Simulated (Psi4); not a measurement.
**CH4OS (SMILES C[SH]=O): a chain of runs**

We compute a structure relaxation (PBE0-D4/STO-3G), then vibrational wavenumbers of CH4OS. 

The calculation is run with Psi4 1.11.

## (1) The system as given

CH4OS has 7 atoms, charge 0, and is taken as a singlet. As SMILES, `C[SH]=O`. The shape is that of a GFN2-xTB optimisation. The run starts from this shape.

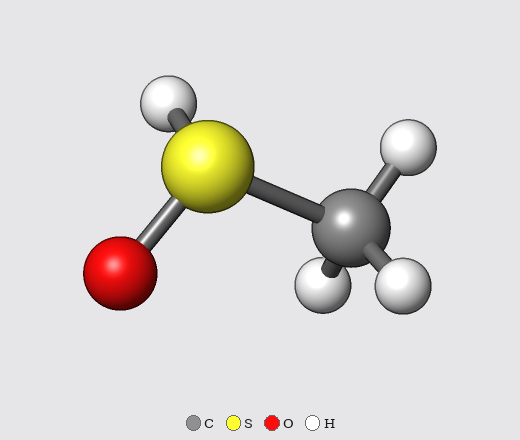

Viewed from a chosen angle; carbon grey, sulfur yellow, oxygen red, hydrogen white.

## (2) A structure relaxation at PBE0-D4/STO-3G (density fitting) (run 1)

The input, ch4os.dat:

```
memory 1.6 GB

molecule molecule1 {
  0 1
  C     -0.567460     0.406850    -0.269680
  S      1.144530    -0.227530     0.037660
  O      1.107370    -1.667200    -0.197910
  H     -0.737340     0.392860    -1.341680
  H     -1.286010    -0.236800     0.224540
  H     -0.624340     1.421560     0.106570
  H      0.963250    -0.089750     1.440500
  symmetry c1
}

set {
  geom_maxiter 60
}

E, wfn = opt('pbe0-d4/STO-3G', return_wfn=True)
```

Command:

```sh
$ psi4 -n 1 ch4os.dat ch4os.out
```

ch4os.out:

```text
Psi4 1.11 release

gradient() will perform analytic gradient computation.

   => Loading Basis Set <=

    Name: STO-3G
    Role: ORBITAL
    Keyword: BASIS

   => PBE0-D4(BJ,EEQ)ATM: Empirical Dispersion <=

        a1 =       0.400856
        a2 =       5.029288
       alp =      16.000000
        s6 =       1.000000
        s8 =       1.200655
        s9 =       1.000000
        ga =       3.000000
        gc =       2.000000
        wf =       6.000000

         ---------------------------------------------------------
                                   SCF
                              RKS Reference
                        1 Threads,   1525 MiB Core
         ---------------------------------------------------------

  ==> Geometry <==

    Molecular point group: c1
    Full point group: C1

    Geometry (in Angstrom), charge = 0, multiplicity = 1:

[... 160 lines left out ...]
  Energy and wave function converged.
[... 340 lines left out ...]
    Final Occupation by Irrep:
[... 271 lines left out ...]
  @DF-RKS Final Energy:  -507.61164594415828
[... 258 lines left out ...]
    One-Electron Energy =                -921.7002891275440106
[... 255 lines left out ...]
    Empirical Dispersion Energy =          -0.0030668488754642
[... 269 lines left out ...]
 Dipole X            :          4.1723141           -4.4119094           -0.2395953
[... 299 lines left out ...]
    Weights Tolerance      =       1.00E-15
[... 329 lines left out ...]
	  Convergence Criteria     1.00e-06 *    3.00e-04 *             o    1.20e-03 *             o
[... 4 lines left out ...]
Next Geometry in Ang
	Fragment 1 (Ang)

	    C  -1.3321424458   0.8964178290  -0.2059250385
	    S   0.4468589775   0.2395155731   0.0981325418
	    O   0.4028322058  -1.3741446609  -0.0854266209
	    H  -1.4950047142   0.9622004247  -1.2867694291
	    H  -2.0600415230   0.2061560948   0.2357144987
	    H  -1.4238843777   1.8898539235   0.2475368460
	    H   0.2680025253   0.4752063484   1.4988044050

    Final optimized geometry and variables:
    Molecular point group: c1
    Full point group: C1

    Geometry (in Angstrom), charge = 0, multiplicity = 1:

    C           -1.332148839437     0.896411571104    -0.205897477647
    S            0.446846849936     0.239585440281     0.098216378455
    O            0.403077258912    -1.374055041159    -0.085669129121
    H           -1.495062977839     0.961937215243    -1.286750665595
    H           -2.060141113423     0.206383730053     0.235952401383
    H           -1.423742663686     1.889985620347     0.247300917507
    H            0.267792133339     0.474956996782     1.498914778018

    Psi4 run time: 0:00:30.16

[set-up sections that repeat, and orbital energies of the middle runs, are left out above]
```

The script printed:

```text
Optimizer: Optimization complete!
```

It took 32 s on 1 thread of Intel Xeon Platinum 8375C at 2.90GHz (Ice Lake), shared host; peak memory 0.33 GiB.

Step by step:

```
step  energy from the first frame kept (eV)  largest force (eV/Å)
   0                                 0.0000               10.0374
   1                                -0.7232                2.7484
   2                                -0.7897                0.7439
   3                                -0.8006                0.2888
   4                                -0.8026                0.1154
   5                                -0.8030                0.0445
   6                                -0.8030                0.0084
   7                                -0.8030                0.0048
```

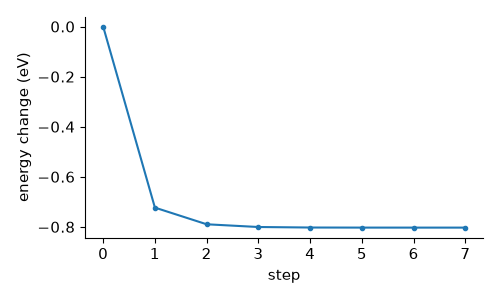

Energy along the run.

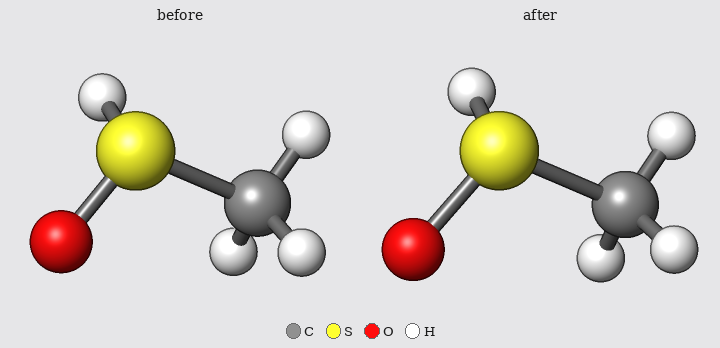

Before and after, at one scale.

After the run. Bond lengths: C1–S2 1.921 Å, S2–O3 1.625 Å, C1–H4 1.095 Å, C1–H5 1.096 Å, C1–H6 1.096 Å, S2–H7 1.432 Å. Angles: C1–S2–O3 107.3°, C1–S2–H7 89.0°, O3–S2–H7 105.7°, S2–C1–H4 108.3°, S2–C1–H5 109.6°, S2–C1–H6 108.8°, H4–C1–H5 109.7°, H4–C1–H6 110.0°, H5–C1–H6 110.4°.

## (3) Vibrational wavenumbers at PBE0-D4/STO-3G (density fitting) (run 2)

The input, calc.py:

```python
import psi4

psi4.set_memory('1600 MB')
psi4.set_num_threads(1)
psi4.core.set_output_file('ch4os.out', False)

molecule = psi4.geometry("""
0 1
C     -0.616534     0.465781    -0.280342
S      1.162462    -0.191045     0.023771
O      1.118692    -1.804686    -0.160114
H     -0.779448     0.531307    -1.361196
H     -1.344526    -0.224247     0.161507
H     -0.708128     1.459355     0.172856
H      0.983407     0.044326     1.424470
symmetry c1
""")

options = {'t': 600.0, 'rotational_symmetry_number': 1}
psi4.set_options(options)

result = psi4.frequency('pbe0-d4/STO-3G')
print(f'total energy {result:.8f} hartree = {result * 27.211386:.5f} eV')
for k in ('ZPVE', 'ENTHALPY', 'GIBBS FREE ENERGY'):
    print(f'{k}: {psi4.variable(k):.8f} Eh')
```

Command:

```sh
$ python calc.py
```

ch4os.out:

```text
Psi4 1.11 release

gradient() will perform analytic gradient computation.

   => Loading Basis Set <=

    Name: STO-3G
    Role: ORBITAL
    Keyword: BASIS

   => PBE0-D4(BJ,EEQ)ATM: Empirical Dispersion <=

        a1 =       0.400856
        a2 =       5.029288
       alp =      16.000000
        s6 =       1.000000
        s8 =       1.200655
        s9 =       1.000000
        ga =       3.000000
        gc =       2.000000
        wf =       6.000000

         ---------------------------------------------------------
                                   SCF
                              RKS Reference
                        1 Threads,   1525 MiB Core
         ---------------------------------------------------------

  ==> Geometry <==

    Molecular point group: c1
    Full point group: C1

    Geometry (in Bohr), charge = 0, multiplicity = 1:

[... 427 lines left out ...]
    One-Electron Energy =                -921.4408232252968673
[... 770 lines left out ...]
   @DF-RKS iter   2:  -502.73598987540544    4.65310e+00   9.10874e-02 ADIIS/DIIS
[... 627 lines left out ...]
    Nuclear Repulsion Energy =            110.1749556607370124
[... 754 lines left out ...]
   @DF-RKS iter   2:  -502.73605756628700    4.65302e+00   9.11143e-02 ADIIS/DIIS
[... 627 lines left out ...]
    Nuclear Repulsion Energy =            110.1686794543230690
[... 830 lines left out ...]
                           Total Energy        Delta E     RMS |[F,P]|
[... 604 lines left out ...]
    Final Occupation by Irrep:
[... 811 lines left out ...]
    Translational S                         41.862 [cal/(mol K)]      175.150 [J/(mol K)]       0.06671120 [mEh/K] (mol. weight = 63.9983 [u], P = 101325.00 [Pa])
[... 49 lines left out ...]
  Gibbs free energy, G = H - T * S
    Electronic contrib to G beyond E_e       0.000 [kcal/mol]        0.000 [kJ/mol]       0.00000000 [Eh]
    Translational contrib to G             -22.136 [kcal/mol]      -92.618 [kJ/mol]      -0.03527650 [Eh]
    Rotational contrib to G                -13.491 [kcal/mol]      -56.448 [kJ/mol]      -0.02149972 [Eh]
    Vibrational contrib to G                30.292 [kcal/mol]      126.743 [kJ/mol]       0.04827368 [Eh]
  Correction G                              -5.335 [kcal/mol]      -22.323 [kJ/mol]      -0.00850255 [Eh]
  Total G, Gibbs energy at  600.00 [K]                                                 -507.62063782 [Eh]
  *** Absolute Gibbs energy, not a free energy of formation ***

[set-up sections that repeat, and orbital energies of the middle runs, are left out above]
```

The script printed:

```text
Warning: used thermodynamics relations inappropriate for low-frequency modes: ['136.4378' '290.9403']
total energy -507.61213527 hartree = -13812.82975 eV
ZPVE: 0.05361669 Eh
ENTHALPY: -507.54423084 Eh
GIBBS FREE ENERGY: -507.62063782 Eh
```

It took 2.7 min on 1 thread of Intel Xeon Platinum 8375C at 2.90GHz (Ice Lake), shared host; peak memory 0.32 GiB.

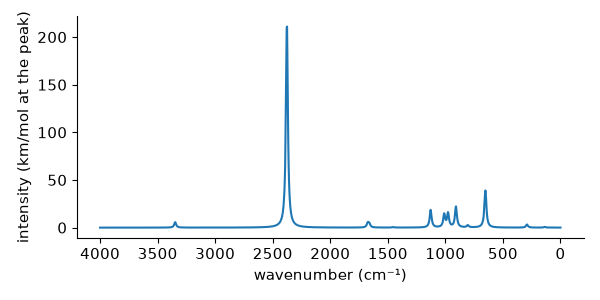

Harmonic infrared spectrum, unscaled, lines broadened by 10 cm⁻¹.

## (4) What came out

| quantity | value |
| --- | --- |
| run 1, PBE0-D4/STO-3G: total energy at the end | -507.61214 Eh |
| run 1, PBE0-D4/STO-3G: dipole moment | 2.68 D |
| run 1, PBE0-D4/STO-3G: HOMO energy | -1.68 eV |
| run 1, PBE0-D4/STO-3G: LUMO energy | 4.51 eV |
| run 1, PBE0-D4/STO-3G: HOMO–LUMO gap | 6.19 eV |
| run 1, PBE0-D4/STO-3G: dispersion energy | -8.05 kJ/mol |
| run 2, PBE0-D4/STO-3G: lowest harmonic wavenumber | 136 cm⁻¹ |
| run 2, PBE0-D4/STO-3G: highest harmonic wavenumber | 3559 cm⁻¹ |
| run 2, PBE0-D4/STO-3G: zero-point energy | 140.8 kJ/mol |
| run 2, PBE0-D4/STO-3G: ideal-gas entropy at 600 K (symmetry number 1 as used) | 79.9 cal/(mol K) |

The optimisation (run 1, PBE0-D4/STO-3G) took 8 steps and changed the energy by -0.803 eV. All 15 modes are real, so the shape is a minimum at this level.
